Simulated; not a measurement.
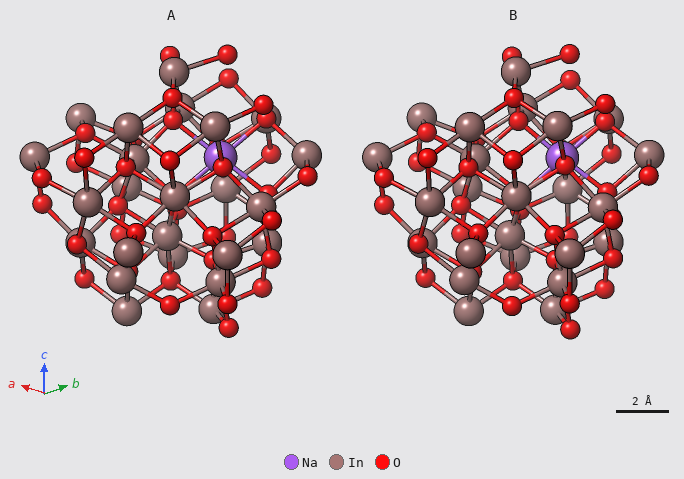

Two geometries of a defect cell of composition NaIn$_{31}$O$_{48}$ (cell charge −1), drawn at one scale. One is the start of a relaxation, the other its converged end. A ball-and-stick model of the atoms within 5.8 Å of the atom that moves most (axes of the cell of the calculation (origin shifted)), seen from a free direction.

Computed with an electronic-structure code, DFT, PBEsol, PAW, plane waves. Settings: plane-wave cutoff 420 eV; k-point mesh 1 × 1 × 1; mesh shifted by (0.25, 0.25, 0.25); collinear spin; atoms relaxed in a fixed cell; force threshold 0.03 eV/Å; at most 80 steps.

**Which one is relaxed?**

Structure A is the relaxed one. The energy falls by 1.448 eV per cell of the calculation in 3 geometry steps. Largest force component: 1.2 eV/Å at the start, 0.012 eV/Å at the end. The atom that moves furthest is an O atom (0.21 Å along [2 −1 −1]). By element the largest moves are O 0.21 Å, In 0.08 Å, Na 0.02 Å. The cell stays as it was. Some distances before and after: Na–O 2.135 → 2.335 Å, Na–O 2.173 → 2.336 Å, In–O 2.310 → 2.168 Å, Na–O 2.197 → 2.337 Å. Among the angles between lasting bonds that change: O–In–O 78.4° → 87.3°, O–In–O 78.6° → 87.3°, In–O–In 124.6° → 131.0°.

Limits of the set-up: the cell is charged, on a uniform background, and energies carry no finite-size correction.

Timing: the PBEsol relaxation behind this (80 atoms in its input) needed 6.3 s of wall time on one NVIDIA GB200 GPU, with 8 threads of Arm Neoverse V2. Launch command: `dft run in.yaml --threads 8 --pin off --max-ram 118750MiB --runs-dir r --events-out ev --progress --plain --backend cuda --devices 0, --max-vram 170GiB`. The host was shared, so the time is rough. The program was a development build.
